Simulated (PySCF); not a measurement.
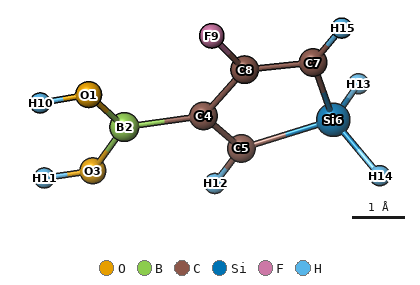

The structure as given in the input (ball-and-stick view, seen at a tilt; atoms are numbered from 1 in the order of the input).

## C₄H₆BFO₂Si: NMR shielding calculation

The run: NMR shielding calculation of C₄H₆BFO₂Si, SMILES OB(O)C1=C[SiH2]C=C1F. Method and program: GIAO revPBE/pcSseg-1 NMR shielding, non-relativistic, gas phase (PySCF 2.14.0).

The geometry comes from this level: GFN1-xTB. Figures and captions count atoms from 1; the log counts them from 0 in places.

The program's output:
```
coarse grid: 14032 points
cycle   1  E = -720.1574308076  dE =  1.278e+00  |g| = 1.136e+00  |ddm| = 3.773e+00
cycle   2  E = -719.6214628828  dE =  5.360e-01  |g| = 1.981e+00  |ddm| = 2.228e+00
cycle   3  E = -720.3798361673  dE = -7.584e-01  |g| = 2.706e-01  |ddm| = 1.560e+00
cycle   4  E = -720.3936723875  dE = -1.384e-02  |g| = 1.502e-01  |ddm| = 3.839e-01
cycle   5  E = -720.3993192704  dE = -5.647e-03  |g| = 5.826e-02  |ddm| = 1.761e-01
cycle   6  E = -720.4001514810  dE = -8.322e-04  |g| = 1.537e-02  |ddm| = 6.114e-02
cycle   7  E = -720.4002027999  dE = -5.132e-05  |g| = 9.416e-03  |ddm| = 2.332e-02
cycle   8  E = -720.4002253587  dE = -2.256e-05  |g| = 2.201e-03  |ddm| = 8.862e-03
cycle   9  E = -720.4002264197  dE = -1.061e-06  |g| = 8.477e-04  |ddm| = 2.408e-03
final grid: 134224 points
cycle  10  E = -720.5006363668  dE = -6.176e-05  |g| = 1.410e-02  |ddm| = 4.777e-02
cycle  11  E = -720.5005348577  dE =  1.015e-04  |g| = 2.607e-02  |ddm| = 3.008e-02
cycle  12  E = -720.5006779598  dE = -1.431e-04  |g| = 2.601e-03  |ddm| = 2.006e-02
cycle  13  E = -720.5006790580  dE = -1.098e-06  |g| = 1.183e-03  |ddm| = 2.697e-03
cycle  14  E = -720.5006793814  dE = -3.233e-07  |g| = 4.291e-04  |ddm| = 1.254e-03
cycle  15  E = -720.5006794254  dE = -4.400e-08  |g| = 8.049e-05  |ddm| = 5.098e-04
cycle  16  E = -720.5006794264  dE = -1.052e-09  |g| = 2.804e-05  |ddm| = 8.750e-05
cycle  17  E = -720.5006794266  dE = -1.389e-10  |g| = 8.697e-06  |ddm| = 2.976e-05
```

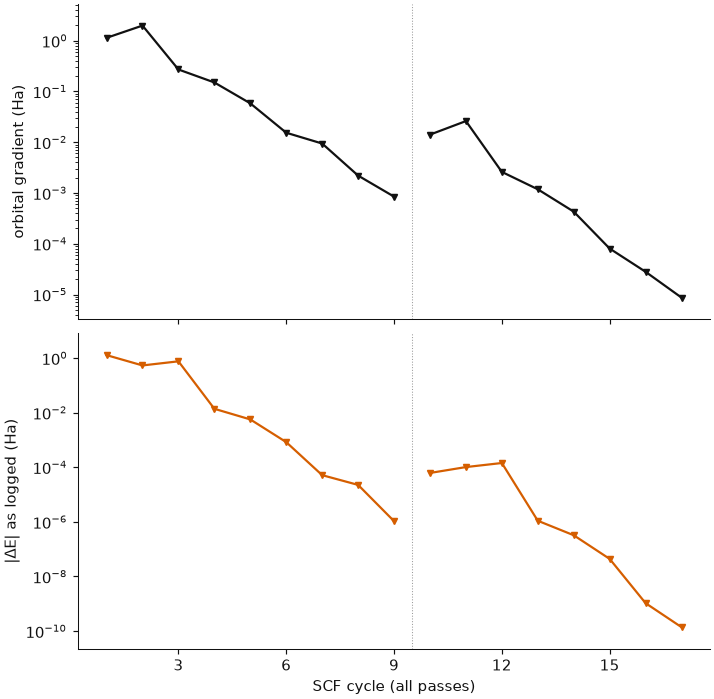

Convergence of the self-consistent field: orbital gradient and size of the energy change against the SCF cycle. The dotted line marks the change from a coarse to the final integration grid. The first 9 cycles use a coarse grid, the final grid takes over at cycle 10, and the field converges after 17 cycles in all.

```
converged SCF energy = -720.5006794266

GIAO shielding tensors (ppm)
atom      isotropic    diamagn.    paramagn.     s11        s22        s33       span
  0 O      201.934     384.428    -182.493    111.639    241.745    252.419    140.780
  1 B       75.791     195.942    -120.152     57.830     81.273     88.269     30.440
  2 O      205.748     385.477    -179.729    121.444    243.729    252.072    130.628
  3 C       22.219     261.179    -238.960    -92.531     19.293    139.895    232.425
  4 C       25.443     257.428    -231.986   -100.297      9.725    166.900    267.197
  5 Si     391.708     882.483    -490.775    331.744    396.135    447.244    115.501
  6 C       89.638     264.241    -174.604      6.818    100.991    161.104    154.286
  7 C       -1.012     250.352    -251.364   -101.077     44.429     53.613    154.690
  8 F      218.632     474.695    -256.063     76.294    223.902    355.700    279.406
  9 H       28.177      30.591      -2.413     23.285     24.455     36.792     13.506
 10 H       28.595      30.820      -2.225     23.841     24.480     37.463     13.622
 11 H       23.752      32.257      -8.506     19.925     23.498     27.831      7.906
 12 H       27.192      28.786      -1.594     24.216     24.854     32.506      8.290
 13 H       27.193      28.784      -1.591     24.214     24.855     32.509      8.294
 14 H       26.526      30.423      -3.897     24.909     25.585     29.086      4.177
```

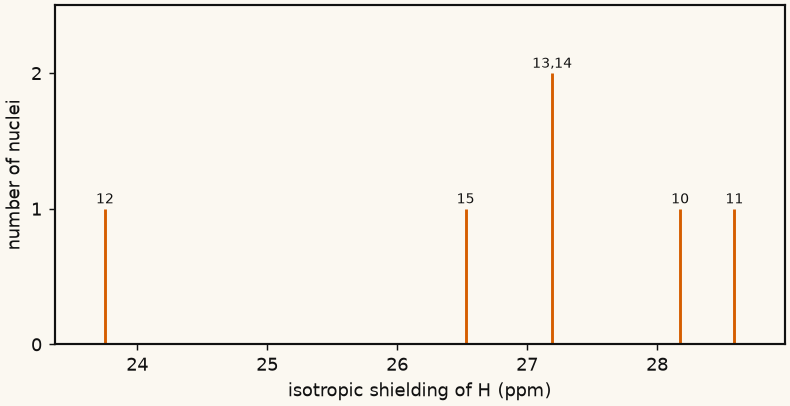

Isotropic shieldings of the hydrogen nuclei in this fixed geometry, labelled by atom number; shielding grows to the right, so chemical shift grows to the left. The least shielded is H12 (23.8 ppm), the most shielded H11 (28.6 ppm).

This output came from the following input.

Input file:
```
{"job": {"xc": "revPBE", "basis": "pcSseg-1", "kind": "nmr", "pop": false}, "charge": 0, "multiplicity": 1}
O      2.510625     1.120559     0.025540
B      1.798290    -0.034287    -0.105308
O      2.409133    -1.244689    -0.319531
C      0.236672    -0.034265    -0.019380
C     -0.516899    -1.163218    -0.172042
Si    -2.326843    -0.691476     0.006181
C     -1.918050     1.103715     0.291998
C     -0.568618     1.173630     0.231399
F      0.084906     2.318093     0.393929
H      3.466085     1.072985    -0.034634
H      3.366276    -1.254567    -0.374725
H      0.003074    -2.098033    -0.360376
H     -2.972556    -1.335430     1.132451
H     -3.098047    -0.936771    -1.195979
H     -2.478460     2.011744     0.478566
```

The first line tells a small driver script what to run in PySCF; the rest is the geometry in Å.

Launched with:
```bash
OMP_NUM_THREADS=1 python <driver script> task.json out
```

Results in brief:

```tsv
quantity	value
outcome	converged
total energy	−720.500679 hartree
HOMO	−5.50 eV
LUMO	−2.54 eV
dipole moment	3.00 D
isotropic shielding, O	201.9 to 205.7 ppm
isotropic shielding, B	75.8 ppm
isotropic shielding, C	−1.0 to 89.6 ppm
isotropic shielding, Si	391.7 ppm
isotropic shielding, F	218.6 ppm
hardware	1 CPU thread, shared host
wall time	31 s
peak memory	0.74 GiB
```

Hardware: one thread of Arm Neoverse V2. The machine was shared with other jobs.
